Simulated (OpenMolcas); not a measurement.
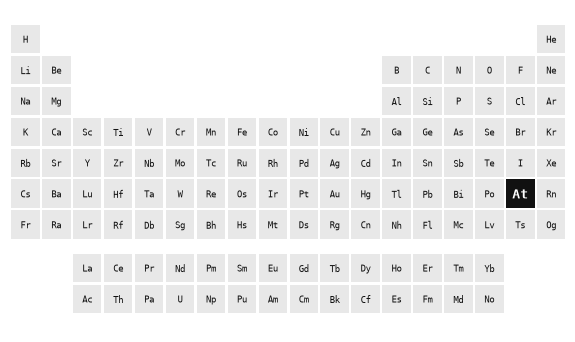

**Figure 1.** The place of astatine in the periodic table.

**Multiconfigurational calculation, with input and output: At**

At. Level asked for: state-averaged CASSCF, active space 5 electrons in the shell 6p, basis ANO-RCC-VQZP, DKH3 scalar Hamiltonian, spin-orbit coupling by RASSI with atomic mean-field integrals (OpenMolcas).

### What the run reported

- outcome: refused by the program
- hardware: 1 CPU thread, shared host

### Diagnosis

One thing in this input was made wrong on purpose: too many roots. The program refused the input: “You can't ask for more roots”. To bear in mind: RASSCF multiplicity 2: _RC_INPUT_ERROR_.

### Input file
```
&GATEWAY
Coord
1

At 0.0 0.0 0.0
Basis=ANO-RCC-VQZP
Group=XYZ
NoMove
AngMom=0.0 0.0 0.0
AMFI
&SEWARD
Relativistic=R03O02
&RASSCF
FileOrb=start.orb
Symmetry=2
Spin=2
nActEl=5 0 0
Inactive=21 19
Ras2=0 3
CIRoot=8 8 1
SDav=3
CIMx=300
Iter=62 100
PrWF=0.3
OrbListing=Nothing
MaxOrb=0
Atom
>>> COPY $Project.JobIph JOB001
```

The file start.orb holds starting orbitals from an earlier step.

Run as:
```bash
OMP_NUM_THREADS=1 MOLCAS_MEM=2252 MOLCAS_PROJECT=a pymolcas a.inp > a.log  # once for each step of the input, in one work folder
```

### Output (extracts)
```
--- SEWARD ---
Basis set label: AT.ANO-RCC...9S8P6D4F3G.

      Electronic valence basis set:
      ------------------
      Associated Effective Charge  85.000000 au
      Associated Actual Charge     85.000000 au
      Nuclear Model: Point charge

      Shell  nPrim  nBasis  Cartesian Spherical Contaminant
         s      25       9        X
         p      22       8        X
         d      16       6                 X
         f      12       4                 X
         g       4       3                 X
Relativistic=R03O02
                  Relativistic Douglas-Kroll-Hess integrals:
                    - DKH order of Hamiltonian: 3
                    - DKH order of Properties : 2
--- RASSCF ---
Wave function specifications:
      -----------------------------

      Number of closed shell electrons          80
      Number of electrons in active shells       5
      Max number of holes in RAS1 space          0
      Max nr of electrons in RAS3 space          0
      Number of inactive orbitals               40
      Number of active orbitals                  3
      Number of secondary orbitals              75
      Spin quantum number                      0.5
      State symmetry                             2
Orbital specifications:
      -----------------------

      Symmetry species                           1   2
                                                ag  au
      Frozen orbitals                            0   0
      Inactive orbitals                         21  19
      Active orbitals                            0   3
      RAS1 orbitals                              0   0
      RAS2 orbitals                              0   3
      RAS3 orbitals                              0   0
      Secondary orbitals                        45  30
      Deleted orbitals                           0   0
      Number of basis functions                 66  52
      Number of CSFs                             3
      Number of root(s) required                 8
 ************ ERROR ***********
  You can't ask for more roots
  than there are configurations
 ******************************
--- Stop Module: rasscf at  /rc=_RC_INPUT_ERROR_ ---
.####################.
.# User input error #.
.####################.
```

Timing: the OpenMolcas run behind this lasted 0.32 s of wall time on one thread (processor not recorded).
